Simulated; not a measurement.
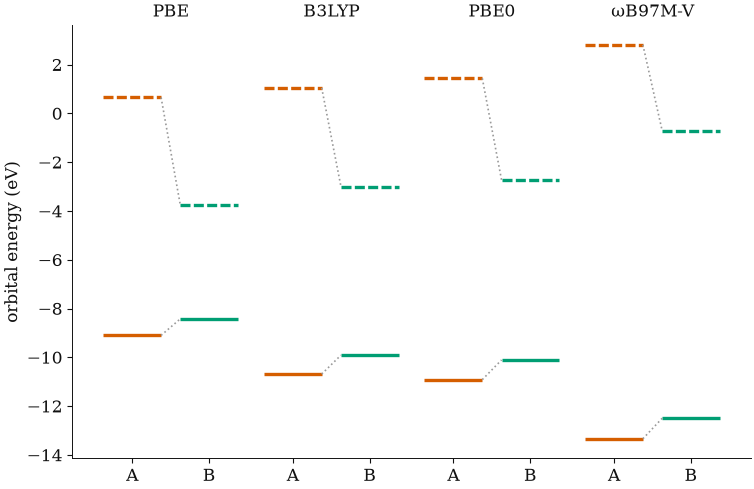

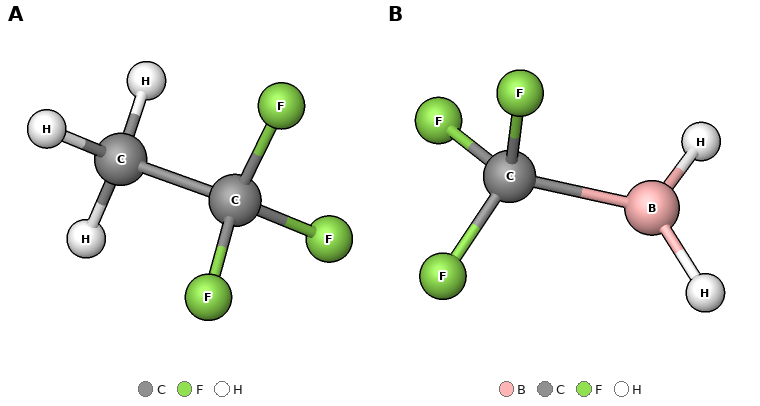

One change: A, C₂H₃F₃ (SMILES CC(F)(F)F), becomes B, CH₂BF₃ (SMILES BC(F)(F)F). CH₃ on C is replaced by BH₂. HOMO (solid) and LUMO (dashed) computed in def2-TZVPP at PBE0-D4/def2-TZVP geometries, both minima by their frequencies, gas phase. Empty levels above zero depend strongly on the basis.

**What does the change do to HOMO and LUMO?**

PBE: the HOMO rises by 0.68 eV, the LUMO falls by 4.43 eV, and the separation goes from 9.75 to 4.65 eV. B3LYP: the HOMO rises by 0.78 eV, the LUMO falls by 4.05 eV, and the separation goes from 11.73 to 6.91 eV. PBE0: the HOMO rises by 0.81 eV, the LUMO falls by 4.17 eV, and the separation goes from 12.35 to 7.37 eV. ωB97M-V: the HOMO rises by 0.84 eV, the LUMO falls by 3.52 eV, and the separation goes from 16.15 to 11.79 eV.

**Do the functionals agree on the effect?**

They agree on the direction for both levels; the HOMO shift lies between 0.68 and 0.84 eV and the LUMO shift between −4.43 and −3.52 eV, while the separations themselves differ by up to 7.1 eV between functionals.
